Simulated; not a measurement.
Run report: CuCl (charge +1), geometry relaxation

- system: CuCl, charge +1, multiplicity 2
- method: PBE0/def2-SVP, UKS

The geometry comes from this level: PBE0-D4/def2-TZVP.

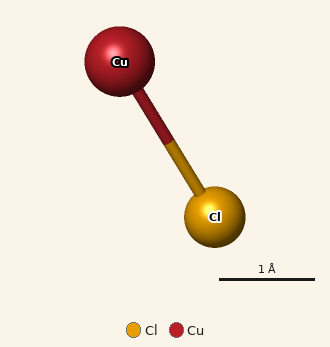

The input geometry (ball-and-stick view, seen at an oblique angle). Sticks mark near contacts.

Input
```yaml
crystal:
  periodic: [false, false, false]
  atoms:
    - {symbol: Cl, position_ang: [0.898300, -0.345200, 0.446400]}
    - {symbol: Cu, position_ang: [-0.868800, 0.285000, -0.442400]}
basis:
  gaussian:
    orbitals: def2-SVP
relax: {}
total_charge: 1
hamiltonian:
  xc: {name: PBE0}
magnetization:
  spin_polarized: true
  initial_magnetization: 1
```

Hardware: 1 thread of Arm Neoverse V2, 24 GiB of memory available, shared host.

Run as:
```bash
dft run run.yaml --threads 1 --pin off --max-ram 3480MiB --events-out events.jsonl --progress --plain --runs-dir runs
```

Output
```
The last accepted step is kept in runs//last_step.txt (removed where the run ends without a failure and the disk answers)
Functional definition: PBE0
  name "PBE0"
  parameter a = 0.25
  parameter kappa = 0.804
  parameter beta = 0.06672455060314922
  exchange = (1 - a)*pbe_x(kappa = kappa, mu = beta*pi^2/3) + a*exact_x
  correlation = pbe_c(beta = beta)
548 factors; integrals over basis functions are off by at most 2.2e-4 eV
mean field evaluation 1: about -57118.2370 eV, gradient 6.8e1 eV
mean field evaluation 2: about -56500.4176 eV, gradient 2.2e2 eV
mean field evaluation 4: about -57132.1203 eV, gradient 1.5e1 eV
mean field evaluation 8: about -57133.3365 eV, gradient 7.5e-1 eV
mean field evaluation 16: about -57133.3704 eV, gradient 1.0e-4 eV
mean field evaluation 32: about -57133.3704 eV, gradient 1.2e-5 eV
mean field -57133.37043976 eV, -2099.6126372720 hartree, gradient 1.2e-5 eV, S^2 0.753988; 3 other end points of the search recorded, 0 dependent functions left out
the calculation of the forces begins
reference -57133.37051008 eV, -2099.6126398560 hartree; 23, 22 occupied and 26, 27 virtual orbitals, 548 factors
relax step   1: F+E_penalty+E_count = -57133.37043976 eV  Δ(F+E_penalty+E_count) = +0.000e0 eV  max|allowed force component| = 4.676e-1 eV/Å  Δτ_max = 0.0000 Å  (98 SCF iters, accepted)
these checks for a lower state are left out or cut short: starts, cluster_reference, orbital_swaps, neighbouring_geometries, increment
548 factors; integrals over basis functions are off by at most 2.0e-4 eV
mean field -57133.38099295 eV, -2099.6130250945 hartree, gradient 1.2e-5 eV, S^2 0.753948; 0 other end points of the search recorded, 0 dependent functions left out
the calculation of the forces begins
reference -57133.38106299 eV, -2099.6130276683 hartree; 23, 22 occupied and 26, 27 virtual orbitals, 548 factors
relax step   2: F+E_penalty+E_count = -57133.38099295 eV  Δ(F+E_penalty+E_count) = -1.055e-2 eV  max|allowed force component| = 1.728e-1 eV/Å  Δτ_max = 0.0142 Å  (57 SCF iters, accepted)
these checks for a lower state are left out or cut short: starts, cluster_reference, orbital_swaps, neighbouring_geometries, increment
548 factors; integrals over basis functions are off by at most 1.9e-4 eV
mean field -57133.38285671 eV, -2099.6130935864 hartree, gradient 9.7e-6 eV, S^2 0.753922; 0 other end points of the search recorded, 0 dependent functions left out
the calculation of the forces begins
reference -57133.38292647 eV, -2099.6130961498 hartree; 23, 22 occupied and 26, 27 virtual orbitals, 548 factors
relax step   3: F+E_penalty+E_count = -57133.38285671 eV  Δ(F+E_penalty+E_count) = -1.864e-3 eV  max|allowed force component| = 2.207e-2 eV/Å  Δτ_max = 0.0082 Å  (51 SCF iters, accepted)
these checks for a lower state are left out or cut short: starts, cluster_reference, orbital_swaps, neighbouring_geometries, increment
548 factors; integrals over basis functions are off by at most 1.9e-4 eV
mean field -57133.38288971 eV, -2099.6130947991 hartree, gradient 9.7e-6 eV, S^2 0.753918; 0 other end points of the search recorded, 0 dependent functions left out
the calculation of the forces begins
reference -57133.38295941 eV, -2099.6130973606 hartree; 23, 22 occupied and 26, 27 virtual orbitals, 548 factors
relax step   4: F+E_penalty+E_count = -57133.38288971 eV  Δ(F+E_penalty+E_count) = -3.300e-5 eV  max|allowed force component| = 1.436e-4 eV/Å  Δτ_max = 0.0013 Å  (49 SCF iters, accepted)
548 factors; integrals over basis functions are off by at most 1.9e-4 eV
mean field evaluation 64: about -56494.6675 eV, gradient 2.1e2 eV
```

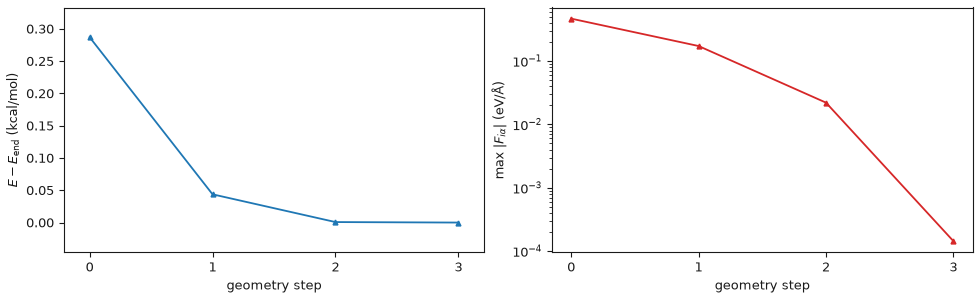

Progress of the relaxation, step by step (the first geometry is step 0 here and step 1 in the log).

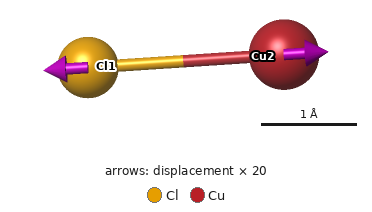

The starting structure with the displacements as pink arrows, magnified 20 times (ball-and-stick view, seen at a tilt). The two geometries are laid on each other by the best rigid fit. The largest moves after the best rigid fit, 0.024 Å, are those of Cl1 and Cu2. Largest moves by element: Cu 0.024 Å, Cl 0.024 Å. Among the contacts that change: Cl1–Cu2 2.076 → 2.123 Å. The energy falls by 0.29 kcal/mol in 3 geometry steps. The largest force component goes from 0.47 to 0.00014 eV/Å. (Atoms are counted from 1 in the order of the input.)

```
mean field -57133.38288971 eV, -2099.6130947991 hartree, gradient 9.7e-6 eV, S^2 0.753918; 4 other end points of the search recorded, 0 dependent functions left out
the calculation of the forces begins
reference -57133.38295941 eV, -2099.6130973606 hartree; 23, 22 occupied and 26, 27 virtual orbitals, 548 factors
Total energy: -57133.38295941 eV, -2099.6130973606 hartree
Atom 0 at     0.918494    -0.352402     0.456557 Å, force    -0.000144     0.000051    -0.000072 eV/Å
Atom 1 at    -0.888994     0.292202    -0.452557 Å, force     0.000144    -0.000051     0.000072 eV/Å
Dipole moment:    -0.606880     0.216431    -0.305243 e Å
```

Trajectory as extended XYZ (Å, eV, eV/Å), 4 frames, from step=1 to step=4
```
2
Properties=species:S:1:pos:R:3:forces:R:3 step=1 energy=-57133.37044
Cl    0.8983   -0.3452    0.4464    0.4676  -0.1667   0.2352
Cu   -0.8688    0.2850   -0.4424   -0.4676   0.1667  -0.2352
2
Properties=species:S:1:pos:R:3:forces:R:3 step=2 energy=-57133.38099
Cl    0.9104   -0.3495    0.4525    0.1728  -0.0616   0.0869
Cu   -0.8809    0.2893   -0.4485   -0.1728   0.0616  -0.0869
2
Properties=species:S:1:pos:R:3:forces:R:3 step=3 energy=-57133.38286
Cl    0.9174   -0.3520    0.4560    0.0221  -0.0079   0.0111
Cu   -0.8879    0.2918   -0.4520   -0.0221   0.0079  -0.0111
2
Properties=species:S:1:pos:R:3:forces:R:3 step=4 energy=-57133.38289
Cl    0.9185   -0.3524    0.4566   -0.0001   0.0001  -0.0001
Cu   -0.8890    0.2922   -0.4526    0.0001  -0.0001   0.0001
```

Key numbers

```tsv
quantity	value
outcome	converged
total energy	−2099.613097 hartree
basis functions	49
largest force	0.000 eV/Å
⟨S²⟩	0.754
SCF solution under orbital rotations	stable
wall time	14 s
peak memory	0.14 GiB
```
